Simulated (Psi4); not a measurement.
# Frequency calculation, with input and output: BF (part 1 of 2)

The run: frequency calculation of BF (13768-60-0), SMILES [B]F. Method and program: HF-3c/MINIX, RHF (Psi4 1.11).

The geometry was optimised with HF-3c/MINIX.

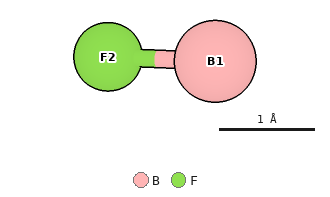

The structure as given in the input (ball-and-stick view, seen at a tilt; atoms are numbered from 1 in the order of the input). Bond lengths as drawn: B–F 1.28 Å.

### The input (job.dat)
```
memory 1600 mb

molecule mol {
  0 1
  B      0.00000000     0.00000000    -0.03430609
  F      0.00000000     0.00000000     2.37886661
  units au
  symmetry c1
}

set t 298.15
set rotational_symmetry_number 1

E = frequencies('hf-3c')
```

Command:
```bash
psi4 job.dat job.out -n 1
```

### The program's output
```
Psi4 1.11 release

gradient() will perform analytic gradient computation.

   => Loading Basis Set <=

    Name: MINIX
    Role: ORBITAL
    Keyword: BASIS

   => HF3C: Empirical Dispersion <=

        s6 =       1.000000
        s8 =       0.877700
        a1 =       0.417100
        a2 =       2.914900

         ---------------------------------------------------------
                                   SCF
                              RHF Reference
                        1 Threads,   1525 MiB Core
         ---------------------------------------------------------

  ==> Geometry <==

    Molecular point group: c1
    Full point group: C_inf_v

    Geometry (in Bohr), charge = 0, multiplicity = 1:

       Center              X                  Y                   Z               Mass
    ------------   -----------------  -----------------  -----------------  -----------------
         B            0.000000000000     0.000000000000    -1.527821686923    11.009305360000
         F            0.000000000000     0.000000000000     0.885351013077    18.998403162730

  Running in c1 symmetry.

  Rotational constants: A = ************  B =      1.48311  C =      1.48311 [cm^-1]
  Rotational constants: A = ************  B =  44462.50655  C =  44462.50655 [MHz]
  Nuclear repulsion =   18.647650041789380

  Charge       = 0
  Multiplicity = 1
  Electrons    = 14
  Nalpha       = 7
  Nbeta        = 7

  ==> Algorithm <==

  SCF Algorithm Type is DF.
  DIIS enabled.
  MOM disabled.
  Fractional occupation disabled.
  Guess Type is SAD.
  Energy threshold   = 1.00e-08
  Density threshold  = 1.00e-08
  Integral threshold = 1.00e-12

  ==> Primary Basis <==

  Basis Set: MINIX
    Blend: MINIX
    Number of shells: 6
    Number of basis functions: 10
    Number of Cartesian functions: 10
    Spherical Harmonics?: true
    Max angular momentum: 1

   => Loading Basis Set <=

    Name: (MINIX AUX)
    Role: JKFIT
    Keyword: DF_BASIS_SCF

  ==> Integral Setup <==

  DFHelper Memory: AOs need 0.000 GiB; user supplied 1.118 GiB.
  SCF_SUBTYPE=INCORE selected. In-core MEM_DF algorithm will be used.
  Using in-core AOs.

  ==> MemDFJK: Density-Fitted J/K Matrices <==

    J tasked:                   Yes
    K tasked:                   Yes
    wK tasked:                   No
    Memory [MiB]:              1144
    Algorithm:                 Core
    Schwarz Cutoff:           1E-12
    Mask sparsity (%):       0.0000
    Fitting Condition:        1E-10

   => Auxiliary Basis Set <=

  Basis Set: (MINIX AUX)
    Blend: DEF2-UNIVERSAL-JKFIT
    Number of shells: 50
    Number of basis functions: 152
    Number of Cartesian functions: 182
    Spherical Harmonics?: true
    Max angular momentum: 4

  Minimum eigenvalue in the overlap matrix is 3.1300980931E-01.
  Reciprocal condition number of the overlap matrix is 1.8010651861E-01.
    Using symmetric orthogonalization.

  ==> Pre-Iterations <==

  SCF Guess: Superposition of Atomic Densities via on-the-fly atomic UHF (no occupation information).

   -------------------------
    Irrep   Nso     Nmo
   -------------------------
     A         10      10
   -------------------------
    Total      10      10
   -------------------------

  ==> Iterations <==

                           Total Energy        Delta E     RMS |[F,P]|

   @DF-RHF iter SAD:  -122.52060838024059   -1.22521e+02   0.00000e+00
   @DF-RHF iter   1:  -123.30635630721569   -7.85748e-01   1.09165e-02 DIIS/ADIIS
   @DF-RHF iter   2:  -123.31558103044343   -9.22472e-03   3.15434e-03 DIIS/ADIIS
   @DF-RHF iter   3:  -123.31621504220843   -6.34012e-04   6.25136e-04 DIIS/ADIIS
   @DF-RHF iter   4:  -123.31625833567860   -4.32935e-05   6.42200e-05 DIIS
   @DF-RHF iter   5:  -123.31625887856706   -5.42888e-07   1.45588e-05 DIIS
   @DF-RHF iter   6:  -123.31625891318689   -3.46198e-08   3.20168e-06 DIIS
   @DF-RHF iter   7:  -123.31625891436259   -1.17571e-09   1.80745e-07 DIIS
   @DF-RHF iter   8:  -123.31625891436606   -3.46745e-12   4.16364e-09 DIIS
  Energy and wave function converged.

  ==> Post-Iterations <==

    Orbital Energies [Eh]
    ---------------------

    Doubly Occupied:

       1A    -26.073837     2A     -7.558804     3A     -1.650157
       4A     -0.771887     5A     -0.677527     6A     -0.677527
       7A     -0.358948

    Virtual:

       8A      0.195840     9A      0.195840    10A      0.598319

    Final Occupation by Irrep:
              A
    DOCC [     7 ]
    NA   [     7 ]
    NB   [     7 ]

  @DF-RHF Final Energy:  -123.31625891436606

   => Energetics <=

    Nuclear Repulsion Energy =             18.6476500417893796
    One-Electron Energy =                -208.3336259325788546
    Two-Electron Energy =                  66.3981254759823969
    Total Energy =                       -123.3162589143660597

Computation Completed

Properties will be evaluated at   0.000000,   0.000000,   0.000000 [a0]

Properties computed using the SCF density matrix

 Multipole Moments:

 ------------------------------------------------------------------------------------
     Multipole            Electronic (a.u.)      Nuclear  (a.u.)        Total (a.u.)
 ------------------------------------------------------------------------------------

 L = 1.  Multiply by 2.5417464519 to convert [e a0] to [Debye]
 Dipole X            :         -0.0000000            0.0000000           -0.0000000
 Dipole Y            :          0.0000000            0.0000000            0.0000000
 Dipole Z            :         -0.0736202            0.3290507            0.2554305
 Magnitude           :                                                    0.2554305

 ------------------------------------------------------------------------------------

	total time  =          2 seconds =       0.03 minutes

         ------------------------------------------------------------
                                   SCF GRAD
         ------------------------------------------------------------

  ==> Geometry <==

    Molecular point group: c1
    Full point group: C_inf_v

    Geometry (in Bohr), charge = 0, multiplicity = 1:

       Center              X                  Y                   Z               Mass
    ------------   -----------------  -----------------  -----------------  -----------------
         B            0.000000000000     0.000000000000    -1.527821686923    11.009305360000
         F            0.000000000000     0.000000000000     0.885351013077    18.998403162730

  Nuclear repulsion =   18.647650041789380

  ==> Basis Set <==

  Basis Set: MINIX
    Blend: MINIX
    Number of shells: 6
    Number of basis functions: 10
    Number of Cartesian functions: 10
    Spherical Harmonics?: true
    Max angular momentum: 1

  ==> DFJKGrad: Density-Fitted SCF Gradients <==

    Gradient:                    1
    J tasked:                  Yes
    K tasked:                  Yes
    wK tasked:                  No
    Integrals threads:           1
    Memory [MiB]:             1144
    Schwarz Cutoff:          1E-12
    Fitting Condition:       1E-10

   => Auxiliary Basis Set <=

  Basis Set: (MINIX AUX)
    Blend: DEF2-UNIVERSAL-JKFIT
    Number of shells: 50
    Number of basis functions: 152
    Number of Cartesian functions: 182
    Spherical Harmonics?: true
    Max angular momentum: 4

  -Total Gradient:
     Atom            X                  Y                   Z
    ------   -----------------  -----------------  -----------------
       1       -0.000000000000     0.000000000000     0.000165836749
       2        0.000000000000    -0.000000000000    -0.000165836748

	total time  =          0 seconds =       0.00 minutes

  Based on options and gradient (rms=9.57E-05), recommend projecting translations and projecting rotations.
hessian() will perform analytic frequency computation.

   => Loading Basis Set <=

    Name: MINIX
    Role: ORBITAL
    Keyword: BASIS

   => HF3C: Empirical Dispersion <=

        s6 =       1.000000
        s8 =       0.877700
        a1 =       0.417100
        a2 =       2.914900

         ---------------------------------------------------------
                                   SCF
                              RHF Reference
                        1 Threads,   1525 MiB Core
         ---------------------------------------------------------

  ==> Geometry <==

    Molecular point group: c1
    Full point group: C_inf_v

    Geometry (in Bohr), charge = 0, multiplicity = 1:

       Center              X                  Y                   Z               Mass
    ------------   -----------------  -----------------  -----------------  -----------------
         B            0.000000000000     0.000000000000    -1.527821686923    11.009305360000
         F            0.000000000000     0.000000000000     0.885351013077    18.998403162730

  Running in c1 symmetry.

  Rotational constants: A = ************  B =      1.48311  C =      1.48311 [cm^-1]
  Rotational constants: A = ************  B =  44462.50655  C =  44462.50655 [MHz]
  Nuclear repulsion =   18.647650041789380

  Charge       = 0
  Multiplicity = 1
  Electrons    = 14
  Nalpha       = 7
  Nbeta        = 7

  ==> Algorithm <==

  SCF Algorithm Type is DF.
  DIIS enabled.
  MOM disabled.
  Fractional occupation disabled.
  Guess Type is SAD.
  Energy threshold   = 1.00e-08
  Density threshold  = 1.00e-08
  Integral threshold = 1.00e-12

  ==> Primary Basis <==

  Basis Set: MINIX
    Blend: MINIX
    Number of shells: 6
    Number of basis functions: 10
    Number of Cartesian functions: 10
    Spherical Harmonics?: true
    Max angular momentum: 1

   => Loading Basis Set <=

    Name: (MINIX AUX)
    Role: JKFIT
    Keyword: DF_BASIS_SCF

  ==> Integral Setup <==

  DFHelper Memory: AOs need 0.000 GiB; user supplied 1.118 GiB.
  SCF_SUBTYPE=INCORE selected. In-core MEM_DF algorithm will be used.
  Using in-core AOs.

  ==> MemDFJK: Density-Fitted J/K Matrices <==

    J tasked:                   Yes
    K tasked:                   Yes
    wK tasked:                   No
    Memory [MiB]:              1144
    Algorithm:                 Core
    Schwarz Cutoff:           1E-12
    Mask sparsity (%):       0.0000
    Fitting Condition:        1E-10

   => Auxiliary Basis Set <=

  Basis Set: (MINIX AUX)
    Blend: DEF2-UNIVERSAL-JKFIT
    Number of shells: 50
    Number of basis functions: 152
    Number of Cartesian functions: 182
    Spherical Harmonics?: true
    Max angular momentum: 4

  Minimum eigenvalue in the overlap matrix is 3.1300980931E-01.
  Reciprocal condition number of the overlap matrix is 1.8010651861E-01.
    Using symmetric orthogonalization.

  ==> Pre-Iterations <==

  SCF Guess: Superposition of Atomic Densities via on-the-fly atomic UHF (no occupation information).

   -------------------------
    Irrep   Nso     Nmo
   -------------------------
     A         10      10
   -------------------------
    Total      10      10
   -------------------------

  ==> Iterations <==

                           Total Energy        Delta E     RMS |[F,P]|

   @DF-RHF iter SAD:  -122.52060838024059   -1.22521e+02   0.00000e+00
   @DF-RHF iter   1:  -123.30635630721569   -7.85748e-01   1.09165e-02 DIIS/ADIIS
   @DF-RHF iter   2:  -123.31558103044343   -9.22472e-03   3.15434e-03 DIIS/ADIIS
   @DF-RHF iter   3:  -123.31621504220843   -6.34012e-04   6.25136e-04 DIIS/ADIIS
   @DF-RHF iter   4:  -123.31625833567860   -4.32935e-05   6.42200e-05 DIIS
   @DF-RHF iter   5:  -123.31625887856706   -5.42888e-07   1.45588e-05 DIIS
   @DF-RHF iter   6:  -123.31625891318689   -3.46198e-08   3.20168e-06 DIIS
   @DF-RHF iter   7:  -123.31625891436259   -1.17571e-09   1.80745e-07 DIIS
   @DF-RHF iter   8:  -123.31625891436606   -3.46745e-12   4.16364e-09 DIIS
  Energy and wave function converged.

  ==> Post-Iterations <==

    Orbital Energies [Eh]
    ---------------------

    Doubly Occupied:

       1A    -26.073837     2A     -7.558804     3A     -1.650157
       4A     -0.771887     5A     -0.677527     6A     -0.677527
       7A     -0.358948

    Virtual:

       8A      0.195840     9A      0.195840    10A      0.598319

    Final Occupation by Irrep:
              A
    DOCC [     7 ]
    NA   [     7 ]
    NB   [     7 ]

  @DF-RHF Final Energy:  -123.31625891436606
```

Time and hardware: the Psi4 run behind this (2 atoms in its input) needed 3.6 s of wall time on one thread of AMD EPYC 7B13 (Zen 3). The host was shared, so the time is rough.
